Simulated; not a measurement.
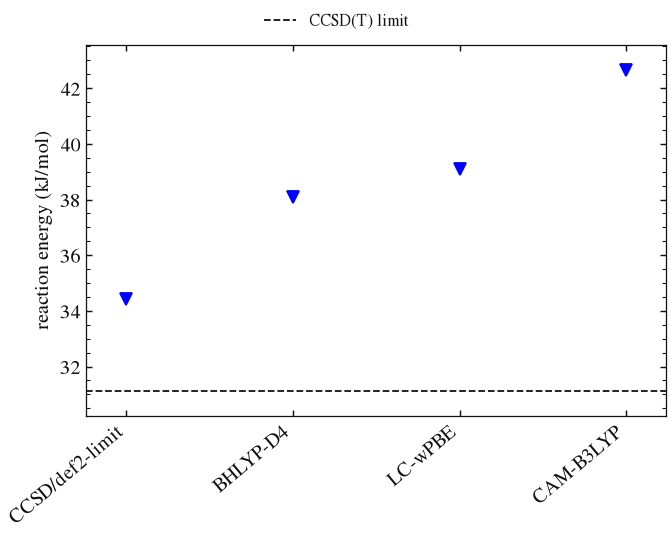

Electronic reaction energy of CH₄ClFSn ([CH3][SnH]([F])[Cl]) + CH₄S (CS) → C₂H₇FSSn (C[S][SnH]([CH3])[F]) + HCl (Cl) (SMILES in brackets) at several levels (functionals in def2-TZVPP unless a basis is named), isolated molecules at PBE0-D4 triple-zeta geometries, minima by their frequencies, no zero-point or thermal terms. The line is frozen-core CCSD(T) at the basis limit (MP2 extrapolated from triple and quadruple zeta, plus CCSD(T) less MP2 in a smaller set). No dispersion term is added to LC-wPBE and CAM-B3LYP. Core potentials past Kr.

### What range do the values span, the line included?

From 31.1 kJ/mol (CCSD(T) limit) to 42.6 kJ/mol (CAM-B3LYP).

### What do zero-point energy and temperature add?

Zero-point change −4.1 kJ/mol; at 298.15 K and 1 bar the CCSD(T) limit plus thermal terms gives an enthalpy of reaction of 30.2 and a free energy of 33.7 kJ/mol (harmonic PBE0-D4 modes, ideal gas).

Caveats: outer-core shells are correlated without core-valence functions, which makes the correlated values less sure; spin-orbit coupling is left out, and with Sn it can shift these values; one conformer of each flexible molecule.
